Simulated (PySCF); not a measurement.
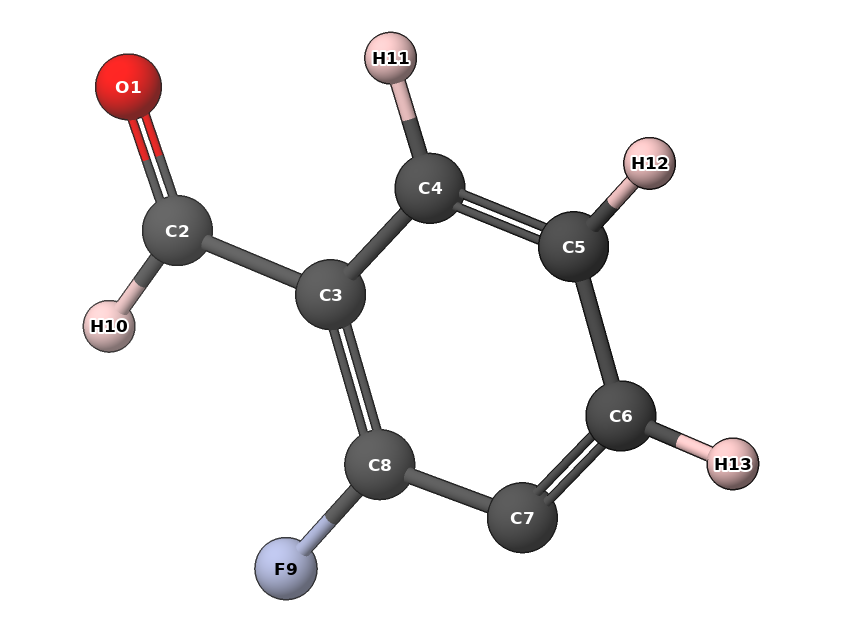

The species is neutral and a spin doublet. The computed structure is the end point of a GFN2-xTB optimisation. No frequency run is at hand to confirm it as a minimum. Properties computed with UKS B3LYP, pcH-1 on C F H O, non-relativistic (PySCF 2.14.0).

Give the isotropic hyperfine couplings (Fermi-contact term alone) of O1, C2, C3, C4, C5, C6, C7, C8, F9, H10, H11, H12, H13.

```json
{"atom": "O1", "isotope": "17O", "a_iso (MHz)": "−0.9"}
{"atom": "C2", "isotope": "13C", "a_iso (MHz)": "11.9"}
{"atom": "C3", "isotope": "13C", "a_iso (MHz)": "20.2"}
{"atom": "C4", "isotope": "13C", "a_iso (MHz)": "−5.0"}
{"atom": "C5", "isotope": "13C", "a_iso (MHz)": "47.9"}
{"atom": "C6", "isotope": "13C", "a_iso (MHz)": "3.7"}
{"atom": "C7", "isotope": "13C", "a_iso (MHz)": "402.2"}
{"atom": "C8", "isotope": "13C", "a_iso (MHz)": "−14.4"}
{"atom": "F9", "isotope": "19F", "a_iso (MHz)": "78.3"}
{"atom": "H10", "isotope": "1H", "a_iso (MHz)": "0.3"}
{"atom": "H11", "isotope": "1H", "a_iso (MHz)": "3.5"}
{"atom": "H12", "isotope": "1H", "a_iso (MHz)": "11.5"}
{"atom": "H13", "isotope": "1H", "a_iso (MHz)": "66.6"}
```

Time and hardware: the PySCF run behind this (13 atoms in its input) needed 2.4 min on one thread of Intel Xeon at 2.5 GHz, with a peak memory of 0.97 GiB. The host was shared with other jobs.
